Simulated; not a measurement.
```csv
atom,x (Å),y (Å),z (Å)
Al,-0.8152,0.7774,-0.2333
C,1.8547,-0.2013,0.1614
C,-1.2733,-0.7759,-1.2731
O,-0.4204,2.2720,-0.9120
H,-0.8021,-0.5328,2.3586
F,-1.1266,0.7826,1.4202
H,1.1458,-0.5563,0.9136
F,-0.4725,-1.3449,2.6905
H,2.8201,-0.0834,0.6529
H,1.5932,0.7784,-0.2570
H,1.9330,-0.9296,-0.6435
H,-0.6951,-0.8199,-2.1988
H,-2.3317,-0.7551,-1.5496
H,-1.0993,-1.6951,-0.7091
H,-0.3106,3.0838,-0.4207
```

The product side of a reaction path; geometry: PBE0-D4/def2-TZVP.

These are results of RKS PBE0-D4/def2-TZVPP, not measurements.

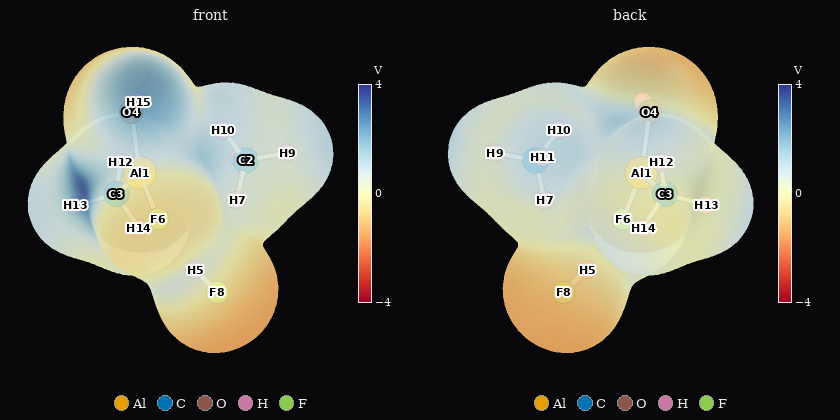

CH₄AlFO···CH₄···HF. The molecular electrostatic potential painted on the density surface at 0.002 e/bohr³, seen from the front and from behind; the colour scale runs from red (negative) to blue (positive).

Which sites attract a positive test charge, and which a negative one?

Answer. A positive charge is drawn to the negative regions and a negative charge to the positive ones. The most negative region (about −1.5 V) lies over F8, the most positive (about +3.0 V) over Al1.

The PBE0-D4/def2-TZVPP run behind this (15 atoms in its input) took 1.7 s on one NVIDIA H100 GPU, with 4 threads of AMD EPYC 7R13. Command: `dft run in.yaml --threads 4 --pin off --events-out ev --progress --plain --max-ram 46080MiB --backend cuda --devices 0, --max-vram 37GiB`. The host and GPU were shared with other jobs. The program was a development build.
